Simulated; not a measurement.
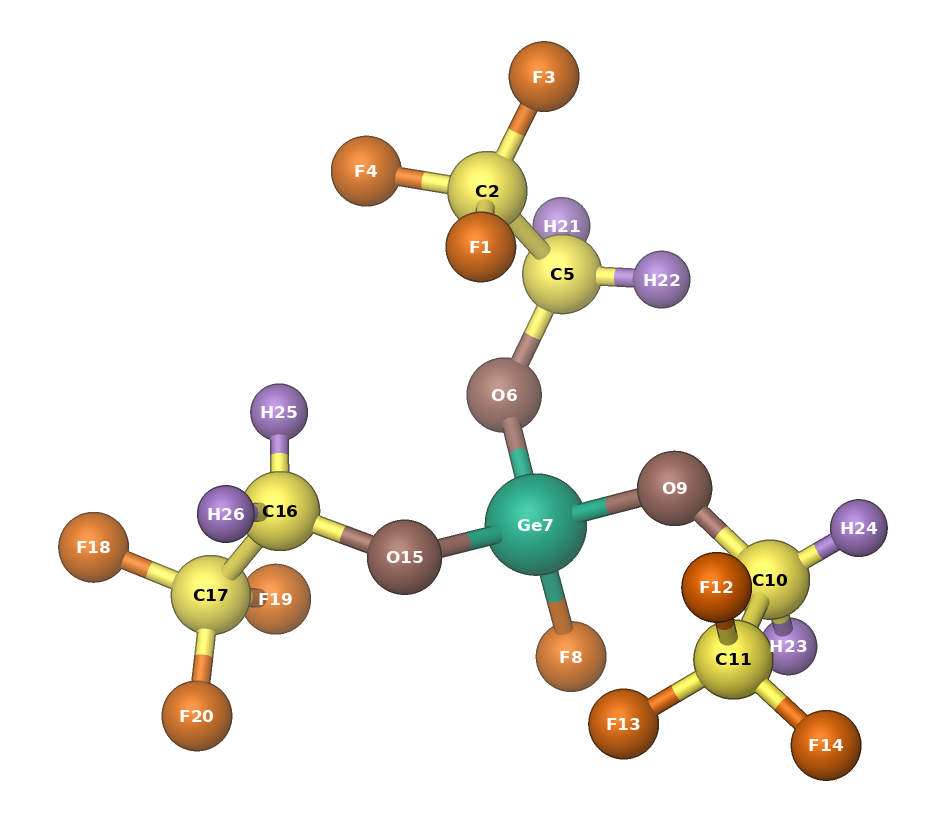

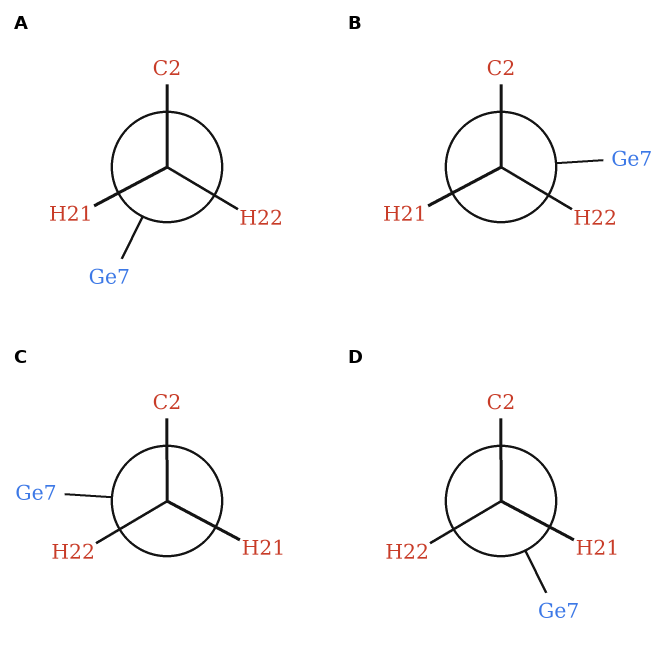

Distant atoms are faded towards the background colour. Bonds that would overlap in a projection are set slightly apart. Computed geometry: PBE0-D4/def2-TZVP optimisation. No frequency run is at hand to confirm it as a minimum.

Which Newman projection shows the view along C5–O6, with C5 in front?

C. The torsion angle C2–C5–O6–Ge7 is −86°, about perpendicular.

The PBE0-D4/def2-TZVP relaxation behind this (26 atoms in its input) took 93 s of wall time on one NVIDIA H100 GPU, with 11 threads of AMD EPYC 7R13. The host was shared with other jobs. The program was a development build.
